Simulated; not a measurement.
**NiS2 (fluorite type): from bands to localised orbitals**

Aim: build maximally localised Wannier functions for NiS2 (fluorite type) from several sets of trial orbitals, and check spreads and centres, and how well the models interpolate the bands. Plan: PBE, anion s p, 6×6×6; PBE, anion s p, 4×4×4; PBE, anion s p, 8×8×8; PBE, anion p, 6×6×6; PBE, metal d and anion p, 6×6×6; PBE, metal d, 6×6×6; r2SCAN, anion s p, 6×6×6; r2SCAN, anion p, 6×6×6; r2SCAN, metal d, 6×6×6 (level, trial orbitals, Wannier mesh).

Computed with an electronic-structure code (plane waves, PAW, unless a step's input says otherwise).

4 further runs of the same task are left out: 4 that didn't finish.

## 1. The structure to begin with

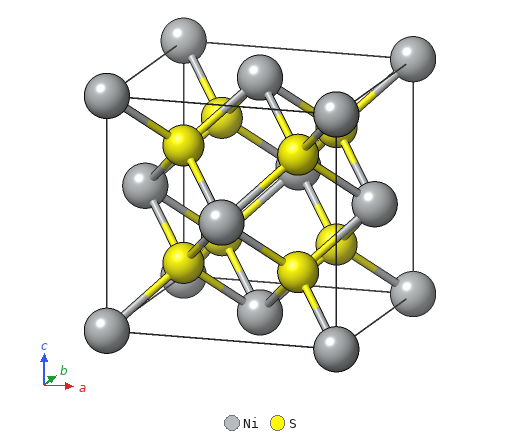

Start, viewed slightly off an axis; nickel light grey, sulfur yellow. Atoms on the faces are drawn again on the opposite ones. The cell drawn here is the conventional one.

Structure file:

```
Ni S
1.0
     0.00000    2.83967    2.83967
     2.83967    0.00000    2.83967
     2.83967    2.83967    0.00000
Ni S
1 2
Direct
  0.00000 0.00000 0.00000
  0.25000 0.25000 0.25000
  0.75000 0.75000 0.75000
```

The cell was relaxed beforehand with r2SCAN; those runs aren't shown. No spin polarisation is used; should the compound be magnetic, its bands and low-energy spectrum would differ.

## 2. PBE, anion s p, 6×6×6

Input file input.yaml:

```yaml
crystal:
  lattice:
    - [0.0, 2.8396653299, 2.8396653299]
    - [2.8396653299, 0.0, 2.8396653299]
    - [2.8396653299, 2.8396653299, 0.0]
  atoms:
    - { symbol: Ni, position: [0.0, 0.0, 0.0] }
    - { symbol: S, position: [0.25, 0.25, 0.25] }
    - { symbol: S, position: [0.75, 0.75, 0.75] }
kpoints:
  mp_grid: { grid: [6, 6, 6] }
  band_path:
    path:
      - [[0.0, 0.0, 0.0], [0.5, 4.373744046354e-35, 0.5], [0.625, 0.25, 0.625]]
      - [[0.375, 0.375, 0.75], [0.0, 0.0, 0.0], [0.5, 0.5, 0.5], [0.5, 0.25, 0.75], [0.5, 4.373744046354e-35, 0.5]]
    npoints: 10
hamiltonian:
  xc: pbe
scf:
  occupations: { method: fermi_dirac, width: 0.02 }
  n_extra_bands: 6
output:
  forces: false
  stress: false
  eigenvalues: true
  wannier:
    kmesh: [6, 6, 6]
    projections: [{ species: S, l: s, shell: 3 }, { species: S, l: p, shell: 3 }]
    minimise: true
    write_hr: true
    conv_tol: 1.0e-08
    max_iter: 3000
  write_density: true
  write_potential: true
  elf: true
  volumetric_format: npy
```

On the command line:

```sh
dft run input.yaml --threads 4 --pin off --max-ram 3686MiB --backend cpu --events-out ev --progress --plain --runs-dir out
```

Output (excerpt; [...] marks lines left out):

```text
Warning: RAYON_NUM_THREADS=4 ignored (pool sized by the plan → 4); use --threads N
scf.n_extra_bands = 6 over 15 filled bands (N_el = 30.0): the run solves 21 bands
[...]
Pseudopotentials: kind: paw
Pseudopotential: Ni, paw, valence charge 18, recommended cutoff 420 eV (normal), Ni.paw
Pseudopotential: S, paw, valence charge 6, recommended cutoff 420 eV (normal), S.paw
Functional definition: PBE
[...]
Crystal: 3 atoms, lattice volume = 45.796 Å³
Basis set: ecut = 420 eV, 893 PW (Γ)
Bands: 21, of which v1, the nominal top of the filled ones, is band 15 counted from 1 (14 counted from 0)
Symmetry: 48 space group operations
Space group: Fm-3m (ITA 225), of the structure as read, at distance tolerance 3.6e-5 Å
k-points: 16 of 216
[...]
NSCF: frozen V_eff on 19 k-points
the Wannier pass solved 19 of the 216 points of its mesh, and has the states at the others by symmetry: states obtained by the crystal's operations at points that were solved too leave a residual of 3.29e-13 eV (read by the count's bands and the next), within 4.17e-6 eV
SCF converged after 8 iterations
Free energy (F): -7643.224040 eV
[...]
E sigma→0 (E₀):  -7643.219845 eV
Entropy (-TS):   -0.008388 eV (-2.796 meV/atom)
Fermi energy:    10.885565 eV
[...]
--- Band table (eV; the first three rows and the last of 16) ---
[... band rows left out ...]
[...]
Wannier search: line search 1 of at most 3000: gauge-dependent spread (as the search counts it) 3.8367335 Å², largest recent change 3.8e-1 Å² and fall left 4.5e-4 Å² against conv_tol 1.0e-8 Å², 0 stops escaped
```

Run time: 2.5 s. Hardware: 4 threads of Arm Neoverse V1, shared host; peak memory 0.4 GiB.

wannier.win, as written (k points left out):

```
! dft wannier90 interface
! projections by site (counted from 0) and shell: 1 3S, 2 3S, 1 3P, 2 3P
! states of the run's bands (counted from 1): 5-6, combinations of 7-17
! their least projectability: 0.8323
num_bands = 8
num_wann  = 8
num_iter  = 2000
conv_tol = 1e-8
conv_window = 5
guiding_centres = true
write_hr = true

begin unit_cell_cart
Ang
  0.0  2.8396653299  2.8396653299
  2.8396653299  0.0  2.8396653299
  2.8396653299  2.8396653299  0.0
end unit_cell_cart

begin atoms_frac
Ni  0.0  0.0  0.0
S  0.25  0.25  0.25
S  0.75  0.75  0.75
end atoms_frac

mp_grid = 6 6 6
```

wannier.win names the bands that the functions span: 5-6, combinations of 7-17 (counted from 1; 15 are filled by count, though the bands overlap). Combinations are drawn from entangled bands, so such a model needn't follow any one band.

The head of wannier.spreads.toml:

```toml
omega_i_ang2 = 15.686228525079855
omega_d_ang2 = 0.014167738945290243
omega_od_ang2 = 1.9073739967878118
omega_total_ang2 = 17.607770260812956
least_projectability = 0.8323160355600376
b_vectors_match_mmn = true
n_iter = 29
converged = true
rejected_fitted_steps = 2
```

The functions (centres in Å, on-site energies from the highest level of the last filled band):

| n | x | y | z | spread (Å²) | on-site (eV) | nearest atoms | distance (Å) |
| --- | --- | --- | --- | --- | --- | --- | --- |
| 1 | 1.721 | 1.721 | 1.119 | 2.201 | -7.300 | S2 | 0.52 |
| 2 | 3.958 | 4.561 | 3.958 | 2.201 | -7.300 | S3 | 0.52 |
| 3 | 1.119 | 1.721 | 1.721 | 2.201 | -7.300 | S2 | 0.52 |
| 4 | 1.119 | 1.119 | 1.119 | 2.201 | -7.300 | S2 | 0.52 |
| 5 | 1.721 | 1.119 | 1.721 | 2.201 | -7.300 | S2 | 0.52 |
| 6 | 4.561 | 4.561 | 4.561 | 2.201 | -7.300 | S3 | 0.52 |
| 7 | 4.561 | 3.958 | 3.958 | 2.201 | -7.300 | S3 | 0.52 |
| 8 | 3.958 | 3.958 | 4.561 | 2.201 | -7.300 | S3 | 0.52 |

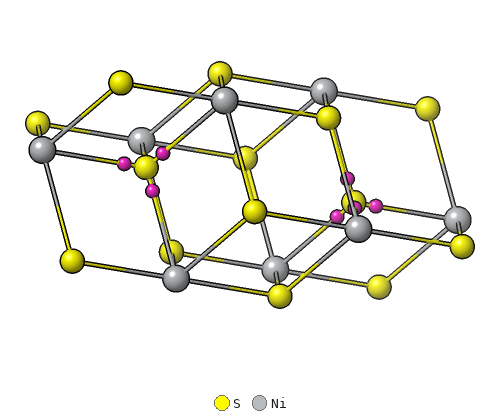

The centres of one cell as small magenta balls, with the atoms within 3.1 Å of them; no cell is drawn.

The largest hoppings ⟨m, 0|H|n, R⟩, one of each Hermitian pair (signs follow the phases of the functions):

| m | n | R | distance (Å) | t (eV) |
| --- | --- | --- | --- | --- |
| 1 | 4 | 0 0 0 | 0.85 | 2.499 |
| 1 | 5 | 0 0 0 | 0.85 | 2.499 |
| 4 | 5 | 0 0 0 | 0.85 | -2.499 |
| 7 | 8 | 0 0 0 | 0.85 | 2.499 |
| 2 | 7 | 0 0 0 | 0.85 | -2.499 |
| 6 | 7 | 0 0 0 | 0.85 | -2.499 |
| 6 | 8 | 0 0 0 | 0.85 | 2.499 |
| 2 | 8 | 0 0 0 | 0.85 | 2.499 |
| 2 | 6 | 0 0 0 | 0.85 | -2.499 |
| 3 | 4 | 0 0 0 | 0.85 | 2.499 |
| 1 | 3 | 0 0 0 | 0.85 | -2.499 |
| 3 | 5 | 0 0 0 | 0.85 | 2.499 |
| 7 | 4 | 0 1 1 | 2.24 | 1.162 |
| 7 | 1 | 0 1 0 | 2.24 | -1.162 |

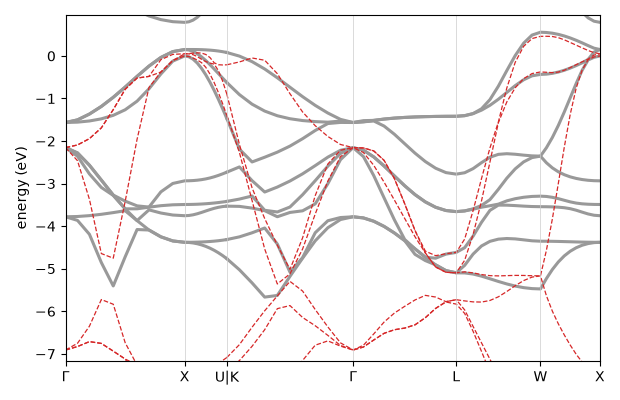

Computed bands near the Fermi level (grey) and the bands interpolated from the model (red, dashed), from the highest level of the last filled band. Only the window of the computed bands is shown.

Along the path each interpolated band stays within 0.02, 0.02, 0.43, 0.45, 0.36, 0.90, 0.55, 0.54 eV of the nearest computed level, from the lowest band up.

The maps below are laid out on this run's own conventional cell (a, b, c = 5.679, 5.679, 5.679 Å).

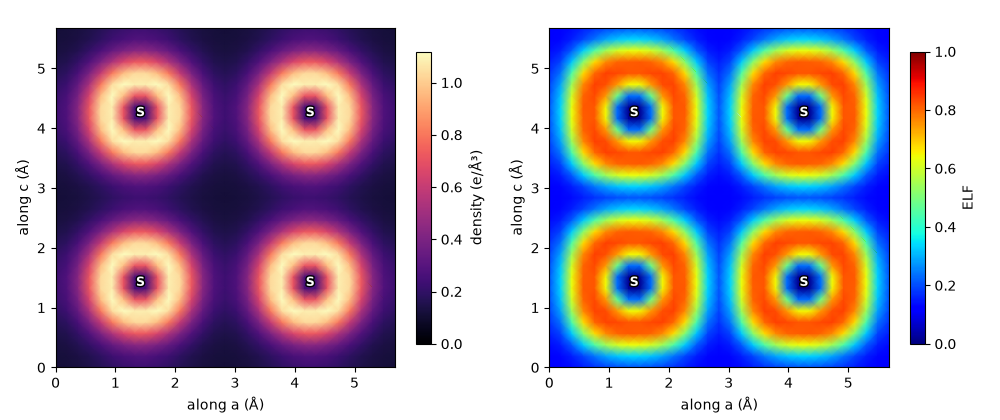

Density (left) and ELF (right) in a lattice plane of the grid's cell (edges 5.68 and 5.68 Å, at 0.250 of the third edge), which holds S. Only atoms in the plane are labelled. Both are smooth fields of the valence electrons: close to the nuclei they are not physical.

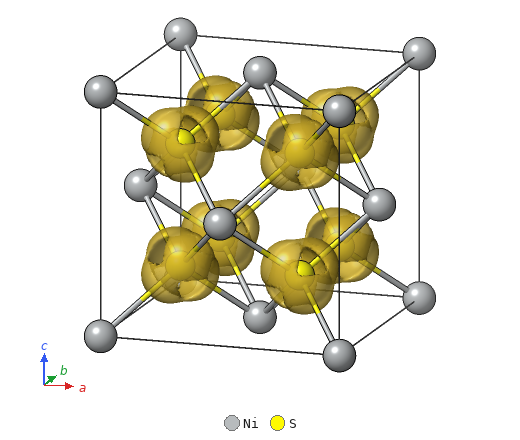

Surface of ELF = 0.82, drawn in one cell.

Outside the cores ELF peaks at 0.88 on the S–Ni line, 0.8 Å from S.

## 3. PBE, anion s p, 4×4×4

Edit input.yaml of step 2 so:

```diff
@@ -26,3 +26,3 @@
   wannier:
-    kmesh: [6, 6, 6]
+    kmesh: [4, 4, 4]
     projections: [{ species: S, l: s, shell: 3 }, { species: S, l: p, shell: 3 }]
@@ -32,5 +32 @@
     max_iter: 3000
-  write_density: true
-  write_potential: true
-  elf: true
-  volumetric_format: npy
```

On the command line:

```sh
dft run input.yaml --threads 4 --pin off --max-ram 3686MiB --backend cpu --events-out ev --progress --plain --runs-dir out
```

Output (excerpt; [...] marks lines left out):

```text
Warning: RAYON_NUM_THREADS=4 ignored (pool sized by the plan → 4); use --threads N
scf.n_extra_bands = 6 over 15 filled bands (N_el = 30.0): the run solves 21 bands
[...]
Pseudopotentials: kind: paw
Pseudopotential: Ni, paw, valence charge 18, recommended cutoff 420 eV (normal), Ni.paw
Pseudopotential: S, paw, valence charge 6, recommended cutoff 420 eV (normal), S.paw
Functional definition: PBE
[...]
Crystal: 3 atoms, lattice volume = 45.796 Å³
[...]
SCF converged after 8 iterations
Free energy (F): -7643.224040 eV
[...]
E sigma→0 (E₀):  -7643.219845 eV
Entropy (-TS):   -0.008388 eV (-2.796 meV/atom)
Fermi energy:    10.885565 eV
[...]
--- Band table (eV; the first three rows and the last of 16) ---
[... band rows left out ...]
[...]
Wannier search: line search 1 of at most 3000: gauge-dependent spread (as the search counts it) 3.6826235 Å², largest recent change 3.2e-1 Å² and fall left 6.2e-4 Å² against conv_tol 1.0e-8 Å², 0 stops escaped
```

Wall time 1.5 s (4 threads of Arm Neoverse V1, shared host); peak memory 0.3 GiB.

wannier.win names the bands that the functions span: 5-6, combinations of 7-17 (counted from 1; 15 are filled by count, though the bands overlap). Combinations are drawn from entangled bands, so such a model needn't follow any one band.

The head of wannier.spreads.toml:

```toml
omega_i_ang2 = 12.056844269617741
omega_d_ang2 = 0.016596731795912784
omega_od_ang2 = 1.8456262255030293
omega_total_ang2 = 13.919067226916683
least_projectability = 0.8517883879605922
b_vectors_match_mmn = true
n_iter = 31
converged = true
rejected_fitted_steps = 2
```

The functions (centres in Å, on-site energies from the highest level of the last filled band):

| n | x | y | z | spread (Å²) | on-site (eV) | nearest atoms | distance (Å) |
| --- | --- | --- | --- | --- | --- | --- | --- |
| 1 | 1.116 | 1.116 | 1.116 | 1.740 | -7.287 | S2 | 0.53 |
| 2 | 4.563 | 3.956 | 3.956 | 1.740 | -7.287 | S3 | 0.53 |
| 3 | 1.723 | 1.116 | 1.723 | 1.740 | -7.287 | S2 | 0.53 |
| 4 | 1.723 | 1.723 | 1.116 | 1.740 | -7.287 | S2 | 0.53 |
| 5 | 1.116 | 1.723 | 1.723 | 1.740 | -7.287 | S2 | 0.53 |
| 6 | 4.563 | 4.563 | 4.563 | 1.740 | -7.287 | S3 | 0.53 |
| 7 | 3.956 | 3.956 | 4.563 | 1.740 | -7.287 | S3 | 0.53 |
| 8 | 3.956 | 4.563 | 3.956 | 1.740 | -7.287 | S3 | 0.53 |

Along the path each interpolated band stays within 0.03, 0.03, 0.42, 0.42, 0.48, 1.20, 0.59, 0.59 eV of the nearest computed level, from the lowest band up.

Misses of an eV or more mean that the model does not follow those bands.

## 4. PBE, anion s p, 8×8×8

Edit input.yaml of step 3 so:

```diff
@@ -26,3 +26,3 @@
   wannier:
-    kmesh: [4, 4, 4]
+    kmesh: [8, 8, 8]
     projections: [{ species: S, l: s, shell: 3 }, { species: S, l: p, shell: 3 }]
@@ -32 +32,5 @@
     max_iter: 3000
+  write_density: true
+  write_potential: true
+  elf: true
+  volumetric_format: npy
```

On the command line:

```sh
dft run input.yaml --threads 4 --pin off --max-ram 3686MiB --backend cpu --events-out ev --progress --plain --runs-dir out
```

Output (excerpt; [...] marks lines left out):

```text
Warning: RAYON_NUM_THREADS=4 ignored (pool sized by the plan → 4); use --threads N
scf.n_extra_bands = 6 over 15 filled bands (N_el = 30.0): the run solves 21 bands
[...]
Pseudopotentials: kind: paw
Pseudopotential: Ni, paw, valence charge 18, recommended cutoff 420 eV (normal), Ni.paw
Pseudopotential: S, paw, valence charge 6, recommended cutoff 420 eV (normal), S.paw
Functional definition: PBE
[...]
Crystal: 3 atoms, lattice volume = 45.796 Å³
[...]
SCF converged after 8 iterations
Free energy (F): -7643.224040 eV
[...]
E sigma→0 (E₀):  -7643.219845 eV
Entropy (-TS):   -0.008388 eV (-2.796 meV/atom)
Fermi energy:    10.885565 eV
[...]
--- Band table (eV; the first three rows and the last of 16) ---
[... band rows left out ...]
[...]
Wannier search: line search 1 of at most 3000: gauge-dependent spread (as the search counts it) 3.9174692 Å², largest recent change 4.4e-1 Å² and fall left 4.8e-4 Å² against conv_tol 1.0e-8 Å², 0 stops escaped
```

It took 4.2 s on 4 threads of Arm Neoverse V1, shared host; peak memory 0.58 GiB.

wannier.win names the bands that the functions span: 5-6, combinations of 7-17 (counted from 1; 15 are filled by count, though the bands overlap). Combinations are drawn from entangled bands, so such a model needn't follow any one band.

The head of wannier.spreads.toml:

```toml
omega_i_ang2 = 18.612425455556377
omega_d_ang2 = 0.017201206693744465
omega_od_ang2 = 1.9368474010266314
omega_total_ang2 = 20.566474063276754
least_projectability = 0.7582562127430273
b_vectors_match_mmn = true
n_iter = 35
converged = true
rejected_fitted_steps = 0
```

The functions (centres in Å, on-site energies from the highest level of the last filled band):

| n | x | y | z | spread (Å²) | on-site (eV) | nearest atoms | distance (Å) |
| --- | --- | --- | --- | --- | --- | --- | --- |
| 1 | 1.719 | 1.719 | 1.121 | 2.571 | -7.298 | S2 | 0.52 |
| 2 | 3.960 | 4.559 | 3.960 | 2.571 | -7.298 | S3 | 0.52 |
| 3 | 1.121 | 1.719 | 1.719 | 2.571 | -7.298 | S2 | 0.52 |
| 4 | 1.121 | 1.121 | 1.121 | 2.571 | -7.298 | S2 | 0.52 |
| 5 | 1.719 | 1.121 | 1.719 | 2.571 | -7.298 | S2 | 0.52 |
| 6 | 4.559 | 4.559 | 4.559 | 2.571 | -7.298 | S3 | 0.52 |
| 7 | 4.559 | 3.960 | 3.960 | 2.571 | -7.298 | S3 | 0.52 |
| 8 | 3.960 | 3.960 | 4.559 | 2.571 | -7.298 | S3 | 0.52 |

Along the path each interpolated band stays within 0.01, 0.02, 0.48, 0.48, 0.48, 0.78, 0.51, 0.47 eV of the nearest computed level, from the lowest band up.

## 5. PBE, anion p, 6×6×6

Edit input.yaml of step 4 so:

```diff
@@ -26,4 +26,4 @@
   wannier:
-    kmesh: [8, 8, 8]
-    projections: [{ species: S, l: s, shell: 3 }, { species: S, l: p, shell: 3 }]
+    kmesh: [6, 6, 6]
+    projections: [{ species: S, l: p, shell: 3 }]
     minimise: true
@@ -32,5 +32 @@
     max_iter: 3000
-  write_density: true
-  write_potential: true
-  elf: true
-  volumetric_format: npy
```

On the command line:

```sh
dft run input.yaml --threads 4 --pin off --max-ram 3686MiB --backend cpu --events-out ev --progress --plain --runs-dir out
```

Output (excerpt; [...] marks lines left out):

```text
Warning: RAYON_NUM_THREADS=4 ignored (pool sized by the plan → 4); use --threads N
scf.n_extra_bands = 6 over 15 filled bands (N_el = 30.0): the run solves 21 bands
[...]
Pseudopotentials: kind: paw
Pseudopotential: Ni, paw, valence charge 18, recommended cutoff 420 eV (normal), Ni.paw
Pseudopotential: S, paw, valence charge 6, recommended cutoff 420 eV (normal), S.paw
Functional definition: PBE
[...]
Crystal: 3 atoms, lattice volume = 45.796 Å³
Basis set: ecut = 420 eV, 893 PW (Γ)
Bands: 21, of which v1, the nominal top of the filled ones, is band 15 counted from 1 (14 counted from 0)
[...]
E sigma→0 (E₀):  -7643.219845 eV
Entropy (-TS):   -0.008388 eV (-2.796 meV/atom)
Fermi energy:    10.885565 eV
[...]
--- Band table (eV; the first three rows and the last of 16) ---
[... band rows left out ...]
[...]
Wannier search: line search 1 of at most 3000: gauge-dependent spread (as the search counts it) 0.4398319 Å², largest recent change 5.6e-2 Å² and fall left 2.5e-5 Å² against conv_tol 1.0e-8 Å², 0 stops escaped
WARN: <dir> 80 periodic images of 80 elements of H(R) lie 4.88e-4 to 1.95e-3 Å beyond their element's nearest image, near the 9.77e-4 Å window within which an element is shared among its images; whether they share it moves the interpolated H(k) by 1.8e-2 eV (Frobenius norm, root mean [...]
```

Wall time 2.2 s (4 threads of Arm Neoverse V1, shared host); peak memory 0.39 GiB.

wannier.win names the bands that the functions span: combinations of 7-17 (counted from 1; 15 are filled by count, though the bands overlap). Combinations are drawn from entangled bands, so such a model needn't follow any one band.

The head of wannier.spreads.toml:

```toml
omega_i_ang2 = 18.479763580857977
omega_d_ang2 = 0.01837419259373839
omega_od_ang2 = 0.41803354760234746
omega_total_ang2 = 18.916171321054062
least_projectability = 0.5773780559755503
b_vectors_match_mmn = true
n_iter = 40
converged = true
rejected_fitted_steps = 0
```

The functions (centres in Å, on-site energies from the highest level of the last filled band):

| n | x | y | z | spread (Å²) | on-site (eV) | nearest atoms | distance (Å) |
| --- | --- | --- | --- | --- | --- | --- | --- |
| 1 | 1.465 | 1.444 | 1.396 | 3.152 | -4.679 | S2 | 0.06 |
| 2 | 1.397 | 1.374 | 1.397 | 3.153 | -4.679 | S2 | 0.06 |
| 3 | 1.397 | 1.443 | 1.466 | 3.153 | -4.679 | S2 | 0.06 |
| 4 | 4.282 | 4.214 | 4.237 | 3.153 | -4.679 | S3 | 0.06 |
| 5 | 4.214 | 4.283 | 4.236 | 3.152 | -4.679 | S3 | 0.06 |
| 6 | 4.283 | 4.282 | 4.305 | 3.153 | -4.679 | S3 | 0.06 |

The largest hoppings ⟨m, 0|H|n, R⟩, one of each Hermitian pair (signs follow the phases of the functions):

| m | n | R | distance (Å) | t (eV) |
| --- | --- | --- | --- | --- |
| 4 | 2 | 0 1 1 | 2.79 | -1.051 |
| 6 | 3 | 0 1 1 | 2.79 | -1.051 |
| 4 | 2 | 1 0 0 | 2.89 | -1.012 |
| 6 | 3 | 1 0 0 | 2.89 | -1.011 |
| 4 | 2 | 1 1 0 | 2.84 | 0.958 |
| 4 | 2 | 0 0 1 | 2.84 | 0.957 |
| 6 | 3 | 1 0 1 | 2.84 | 0.957 |
| 6 | 3 | 0 1 0 | 2.84 | 0.957 |
| 5 | 2 | 1 1 0 | 2.84 | 0.827 |
| 6 | 1 | 1 0 1 | 2.84 | -0.827 |
| 5 | 3 | 0 1 0 | 2.84 | -0.827 |
| 4 | 1 | 0 0 1 | 2.84 | 0.826 |
| 6 | 1 | 0 1 0 | 2.84 | -0.798 |
| 5 | 2 | 0 0 1 | 2.84 | 0.798 |

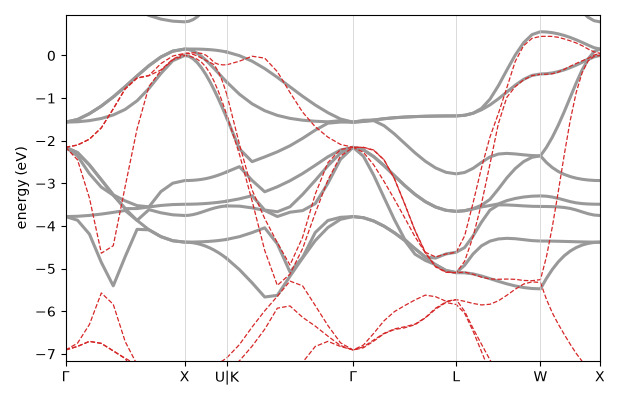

Computed bands near the Fermi level (grey) and the bands interpolated from the model (red, dashed), from the highest level of the last filled band. Only the window of the computed bands is shown.

Along the path each interpolated band stays within 0.43, 0.44, 0.48, 0.78, 0.58, 0.47 eV of the nearest computed level, from the lowest band up.

(Continued in part 2 of 2.)
